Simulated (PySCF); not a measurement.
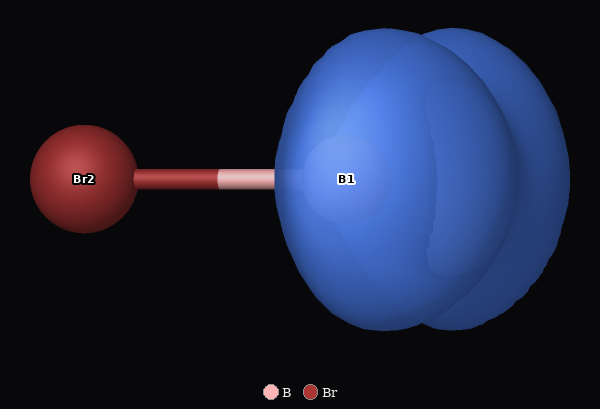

The picture shows: BBr (charge −1, doublet). Isosurface of the ELF at 0.9 (blue), seen from one side. Only the valence region is drawn (cores and ρ < 0.01 e/Å³ removed).

Theory: PBE0/aug-cc-pVDZ(-PP), non-relativistic Hamiltonian with scalar-relativistic core potentials where named, at a bond length of 2.113 Å (PySCF).

| atom | x (Å) | y (Å) | z (Å) |
| --- | --- | --- | --- |
| B | 0.0000 | 0.0000 | -1.8543 |
| Br | 0.0000 | 0.0000 | 0.2587 |

> Describe the localisation domains.

The ELF exceeds this value in one lobe on B, pointing away from the bonds (non-bonding electrons).

Values along some short contacts:
B–Br (2.11 Å): the ELF peaks at about 0.80 between the atoms: a shared but strongly polarised pair.
